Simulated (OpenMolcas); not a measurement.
**A workflow on CH3N (methanimine)**

We compute a single-point energy (UHF/STO-3G), then the energy (CASSCF(4,4)/STO-3G), then a single-point energy (CASPT2(4,4)/STO-3G), then a single-point energy (SC-NEVPT2(4,4)/STO-3G), then the energy (MRCI(4,4)/STO-3G) of CH3N (methanimine). 

The calculation is run with OpenMolcas 26.06.

## (1) The structure to begin with

CH3N has 5 atoms, charge 0, and is taken as a singlet. As SMILES, `C=N`. The C1–H4 distance was set to 1.911 Å, away from the relaxed value. At this shape a bond of the SMILES string is far longer than usual.

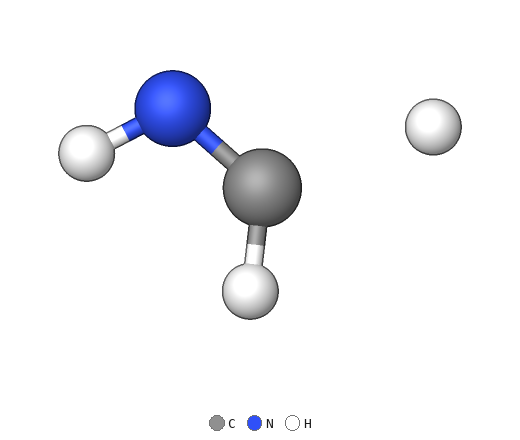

The structure, seen from a chosen angle (carbon grey, nitrogen blue, hydrogen white).

## (2) The energy at UHF/STO-3G (run 1)

File step1.inp:

```
&gateway
  baslib = $CurrDir
  coord
  5
  angstrom
  C       -0.408245       0.341339       0.093653
  N        0.252155       1.382139      -0.170247
  H       -1.461245       0.327239       0.398353
  H        0.457500      -1.356900      -0.036200
  H       -0.324345       2.217639      -0.062947
  basis = STO-3G
  group = NoSym

&seward

&scf
  uhf
  scramble = 0.25
  prorbitals = 1 1
```

The basis set STO-3G is read from a file made from the Basis Set Exchange's data (not shown).

Run with:

```bash
$ export MOLCAS_MEM=1860
$ pymolcas step1.inp > step1.log
```

Log:

```text
--- Start Module: gateway ---
[...]
--- Stop Module: gateway /rc=_RC_ALL_IS_WELL_ ---
--- Start Module: seward ---
[...]
      Basis functions           13
--- Stop Module: seward /rc=_RC_ALL_IS_WELL_ ---
--- Start Module: scf ---
[...]
       Convergence after  43 Iterations
[...]
::    Total SCF energy                                -92.6745206646
[...]
      Total spin, S                                     0.6425381502
[...]
      Total electronic charge=   16.000000
      Total            charge=   -0.000000
[...]
      Dipole Moment (debye):
      Origin of the operator (angstrom)=   -0.0932    0.8491   -0.0330
                   X= -1.8448E+00               Y=  2.0544E-01               Z=  5.1753E-01           Total=  1.9270E+00
      Quadrupole Moment (debye*angstrom):
[...]
--- Stop Module: scf /rc=_RC_ALL_IS_WELL_ ---
[...]
```

Wall time 2.3 s (1 thread of Arm Neoverse V1, shared host); peak memory 0.37 GiB.

## (3) A single-point energy at CASSCF(4,4)/STO-3G (run 2)

File step2.input:

```
&gateway
  baslib=$CurrDir
  coord
  5
  angstrom
  C       -0.408245       0.341339       0.093653
  N        0.252155       1.382139      -0.170247
  H       -1.461245       0.327239       0.398353
  H        0.457500      -1.356900      -0.036200
  H       -0.324345       2.217639      -0.062947
  basis=STO-3G
  group=NoSym

&seward

&rasscf
  fileorb=$CurrDir/step1.UnaOrb
  spin=1
  nactel=4 0 0
  inactive=6
  ras2=4
  orblisting=Nothing
  orbappear=Compact
```

The basis set STO-3G is read from a file made from the Basis Set Exchange's data (not shown).

Run with:

```bash
$ export MOLCAS_MEM=1860
$ pymolcas step2.input > step2.log
```

Log:

```text
--- Start Module: gateway ---
[...]
--- Stop Module: gateway /rc=_RC_ALL_IS_WELL_ ---
--- Start Module: seward ---
[...]
      Basis functions           13
--- Stop Module: seward /rc=_RC_ALL_IS_WELL_ ---
--- Start Module: rasscf ---
[...]
      Number of active orbitals                  4
[...]
      Spin quantum number                      0.0
[...]
      Active orbitals                            4
[...]
      Number of CSFs                            20
[...]
      Number of root(s) required                 1
[...]
      Convergence after  8 iterations
[...]
      printout of CI-coefficients larger than  0.05 for root  1
      energy=     -92.747516
      conf/sym  1111     Coeff  Weight
             1  2200  -0.90576 0.82041
             6  2020   0.33547 0.11254
            10  udud   0.09564 0.00915
            14  0202   0.22349 0.04995
            20  0022  -0.08582 0.00737
      Natural orbitals and occupation numbers for root  1
      sym 1:   1.875644   1.750428   0.249529   0.124399
      ************************************************************************************************************************
      *                                                    Final results                                                     *
[...]
::    RASSCF root number  1 Total energy:    -92.74751644
[...]
      Total electronic charge=   16.000000
      Total            charge=   -0.000000
[...]
      Dipole Moment (debye):
      Origin of the operator (angstrom)=   -0.0932    0.8491   -0.0330
                   X= -1.8478E+00               Y=  2.4140E-01               Z=  5.1586E-01           Total=  1.9335E+00
      Quadrupole Moment (debye*angstrom):
[...]
--- Stop Module: rasscf /rc=_RC_ALL_IS_WELL_ ---
[...]
```

Wall time 1.6 s (1 thread of Arm Neoverse V1, shared host); peak memory 0.37 GiB.

## (4) The energy at CASPT2(4,4)/STO-3G (run 3)

File step3.input:

```
&GATEWAY
BasLib=$CurrDir
Coord
5
angstrom
C       -0.408245       0.341339       0.093653
N        0.252155       1.382139      -0.170247
H       -1.461245       0.327239       0.398353
H        0.457500      -1.356900      -0.036200
H       -0.324345       2.217639      -0.062947
Basis=STO-3G
Group=NoSym
&SEWARD
&RASSCF
FileOrb=$CurrDir/step2.RasOrb
Spin=1
Nactel=4 0 0
Inactive=6
Ras2=4
OrbListing=Nothing
OrbAppear=Compact
&CASPT2
Imaginary=0.1
Frozen=2
```

The basis set STO-3G is read from a file made from the Basis Set Exchange's data (not shown).

Run with:

```bash
$ export MOLCAS_MEM=1860
$ pymolcas step3.input > step3.log
```

Log:

```text
--- Start Module: gateway ---
[...]
--- Stop Module: gateway /rc=_RC_ALL_IS_WELL_ ---
[...]
      Basis functions           13
[...]
--- Start Module: rasscf ---
[...]
      Number of active orbitals                  4
[...]
      Spin quantum number                      0.0
[...]
      Active orbitals                            4
[...]
      Number of CSFs                            20
[...]
      Number of root(s) required                 1
[...]
      Convergence after  4 iterations
[...]
      printout of CI-coefficients larger than  0.05 for root  1
      energy=     -92.747516
      conf/sym  1111     Coeff  Weight
             1  2200  -0.90576 0.82041
             6  2020   0.33547 0.11254
            10  udud   0.09563 0.00915
            14  0202   0.22349 0.04995
            20  0022  -0.08582 0.00737
      Natural orbitals and occupation numbers for root  1
      sym 1:   1.875644   1.750428   0.249529   0.124399
      ************************************************************************************************************************
      *                                                    Final results                                                     *
[...]
::    RASSCF root number  1 Total energy:    -92.74751644
[...]
      Total electronic charge=   16.000000
      Total            charge=   -0.000000
[...]
      Dipole Moment (debye):
      Origin of the operator (angstrom)=   -0.0932    0.8491   -0.0330
                   X= -1.8478E+00               Y=  2.4141E-01               Z=  5.1586E-01           Total=  1.9335E+00
      Quadrupole Moment (debye*angstrom):
[...]
--- Stop Module: rasscf /rc=_RC_ALL_IS_WELL_ ---
--- Start Module: caspt2 ---
[...]
 ###    WARNING: User changed nr of frozen orbitals.                         ###
 ###############################################################################
[...]
      E2 (Variational):          -0.0714133836
      Total energy:             -92.8189298207
[...]
      Reference weight:           0.97075
[...]
::    CASPT2 Root  1     Total energy:    -92.81892982
[...]
--- Stop Module: caspt2 /rc=_RC_ALL_IS_WELL_ ---
[...]
```

Wall time 1.6 s (1 thread of Arm Neoverse V1, shared host); peak memory 0.37 GiB.

## (5) The energy at SC-NEVPT2(4,4)/STO-3G (run 4)

File step4.inp:

```
* CH3N NEVPT2

&GATEWAY
  BasLib=$CurrDir
  Coord
  5
  angstrom
  C       -0.408245       0.341339       0.093653
  N        0.252155       1.382139      -0.170247
  H       -1.461245       0.327239       0.398353
  H        0.457500      -1.356900      -0.036200
  H       -0.324345       2.217639      -0.062947
  Basis=STO-3G
  Group=NoSym

&SEWARD

&RASSCF
  FileOrb=$CurrDir/step2.RasOrb
  Spin=1
  Nactel=4 0 0
  Inactive=6
  Ras2=4
  OrbListing=Nothing
  OrbAppear=Compact

&CASPT2
  SC-NEVPT2
  Frozen=2
```

The basis set STO-3G is read from a file made from the Basis Set Exchange's data (not shown).

Run with:

```bash
$ export MOLCAS_MEM=1860
$ pymolcas step4.inp > step4.log
```

Log:

```text
--- Start Module: gateway ---
[...]
--- Stop Module: gateway /rc=_RC_ALL_IS_WELL_ ---
[...]
      Basis functions           13
[...]
--- Start Module: rasscf ---
[...]
      Number of active orbitals                  4
[...]
      Spin quantum number                      0.0
[...]
      Active orbitals                            4
[...]
      Number of CSFs                            20
[...]
      Number of root(s) required                 1
[...]
      Convergence after  4 iterations
[...]
      printout of CI-coefficients larger than  0.05 for root  1
      energy=     -92.747516
      conf/sym  1111     Coeff  Weight
             1  2200  -0.90576 0.82041
             6  2020   0.33547 0.11254
            10  udud   0.09563 0.00915
            14  0202   0.22349 0.04995
            20  0022  -0.08582 0.00737
      Natural orbitals and occupation numbers for root  1
      sym 1:   1.875644   1.750428   0.249529   0.124399
      ************************************************************************************************************************
      *                                                    Final results                                                     *
[...]
::    RASSCF root number  1 Total energy:    -92.74751644
[...]
      Total electronic charge=   16.000000
      Total            charge=   -0.000000
[...]
      Dipole Moment (debye):
      Origin of the operator (angstrom)=   -0.0932    0.8491   -0.0330
                   X= -1.8478E+00               Y=  2.4141E-01               Z=  5.1586E-01           Total=  1.9335E+00
      Quadrupole Moment (debye*angstrom):
[...]
--- Stop Module: rasscf /rc=_RC_ALL_IS_WELL_ ---
--- Start Module: caspt2 ---
[...]
 ###    WARNING: User changed nr of frozen orbitals.                         ###
 ###############################################################################
[...]
      E2 (Variational):          -0.0715163092
[...]
      E2 (Variational):          -0.0712475258
      Total energy:             -92.8187639629
[...]
      Reference weight:           0.97082
[...]
::    SC-NEVPT2 Root  1     Total energy:    -92.81876396
[...]
--- Stop Module: caspt2 /rc=_RC_ALL_IS_WELL_ ---
[...]
```

It took 1.6 s on 1 thread of Arm Neoverse V1, shared host; peak memory 0.37 GiB.

## (6) The energy at MRCI(4,4)/STO-3G (run 5)

File step5.input:

```
&GATEWAY
 BasLib
 $CurrDir
 Coord
 5
 angstrom
 C       -0.408245       0.341339       0.093653
 N        0.252155       1.382139      -0.170247
 H       -1.461245       0.327239       0.398353
 H        0.457500      -1.356900      -0.036200
 H       -0.324345       2.217639      -0.062947
 Basis
 STO-3G
 Group
 NoSym

&SEWARD

&RASSCF
 FileOrb
 $CurrDir/step2.RasOrb
 Spin
 1
 Nactel
 4 0 0
 Inactive
 6
 Ras2
 4
 OrbListing
 Nothing
 OrbAppear
 Compact

&MOTRA
 LumOrb
 Frozen
 2

&GUGA
 Electrons
 12
 Spin
 1
 Inactive
 4
 Active
 4
 CIAll
 1

&MRCI
 SDCI
```

The basis set STO-3G is read from a file made from the Basis Set Exchange's data (not shown).

Run with:

```bash
$ export MOLCAS_MEM=1860
$ pymolcas step5.input > step5.log
```

Log:

```text
--- Start Module: gateway ---
[...]
--- Stop Module: gateway /rc=_RC_ALL_IS_WELL_ ---
[...]
      Basis functions           13
[...]
      Number of active orbitals                  4
[...]
      Spin quantum number                      0.0
[...]
      Active orbitals                            4
[...]
      Number of CSFs                            20
[...]
      Number of root(s) required                 1
[...]
      Convergence after  4 iterations
[...]
      printout of CI-coefficients larger than  0.05 for root  1
      energy=     -92.747516
      conf/sym  1111     Coeff  Weight
             1  2200  -0.90576 0.82041
             6  2020   0.33547 0.11254
            10  udud   0.09563 0.00915
            14  0202   0.22349 0.04995
            20  0022  -0.08582 0.00737
      Natural orbitals and occupation numbers for root  1
      sym 1:   1.875644   1.750428   0.249529   0.124399
      ************************************************************************************************************************
      *                                                    Final results                                                     *
[...]
::    RASSCF root number  1 Total energy:    -92.74751644
[...]
      Dipole Moment (debye):
      Origin of the operator (angstrom)=   -0.0932    0.8491   -0.0330
                   X= -1.8478E+00               Y=  2.4141E-01               Z=  5.1586E-01           Total=  1.9335E+00
      Quadrupole Moment (debye*angstrom):
[...]
      *** WARNING: Default frozen orbitals is overwritten by user input.
      *** Default values:   2
[...]
--- Start Module: guga ---
[...]
--- Stop Module: guga /rc=_RC_ALL_IS_WELL_ ---
--- Start Module: mrci ---
[...]
       (But an ACPF correction will be computed)
       USE THE DEFAULT ACPF G-VALUE GFAC=  0.16666666666666666
[...]
                      CI ENERGY:   -92.83799133
[...]
                ACPF CORRECTION:    -0.00418468
[...]
      Total electronic charge=   16.000000
      Total            charge=    0.000000
[...]
     ACPF CORRECTION:     -0.00418468
[...]
  CI State   1     Total energy:    -92.83799133     QDav:     -0.00506850     QACPF:     -0.00418468
[...]
--- Stop Module: mrci /rc=_RC_ALL_IS_WELL_ ---
[...]
```

It took 2 s on 1 thread of Arm Neoverse V1, shared host; peak memory 0.37 GiB.

## (7) Results

| quantity | value |
| --- | --- |
| run 1, UHF/STO-3G: total energy | -92.67452 Eh |
| run 1, UHF/STO-3G: dipole moment | 1.93 D |
| run 1, UHF/STO-3G: HOMO energy | -8.56 eV |
| run 1, UHF/STO-3G: LUMO energy | 8.03 eV |
| run 1, UHF/STO-3G: HOMO–LUMO gap | 16.59 eV |
| run 1, UHF/STO-3G: ⟨S²⟩ | 1.055 |
| run 2, CASSCF(4,4)/STO-3G: total energy | -92.74752 Eh |
| run 2, CASSCF(4,4)/STO-3G: dipole moment (CASSCF density) | 1.93 D |
| run 3, CASPT2(4,4)/STO-3G: total energy | -92.81893 Eh |
| run 3, CASPT2(4,4)/STO-3G: dipole moment (CASSCF density) | 1.93 D |
| run 4, SC-NEVPT2(4,4)/STO-3G: total energy | -92.81876 Eh |
| run 4, SC-NEVPT2(4,4)/STO-3G: dipole moment (CASSCF density) | 1.93 D |
| run 5, MRCI(4,4)/STO-3G: total energy | -92.83799 Eh |
| run 5, MRCI(4,4)/STO-3G: dipole moment (CASSCF density) | 1.93 D |

What this shows: ⟨S²⟩ (run 1, UHF/STO-3G) is 1.06 where a pure singlet has 0.00: the reference is spin-contaminated. Mulliken charges (run 1, UHF/STO-3G) run from -0.30 on N2 to +0.17 on H5; they depend strongly on the basis. Mulliken charges (run 5, MRCI(4,4)/STO-3G) of the CASSCF density run from -0.29 on N2 to +0.17 on H5.
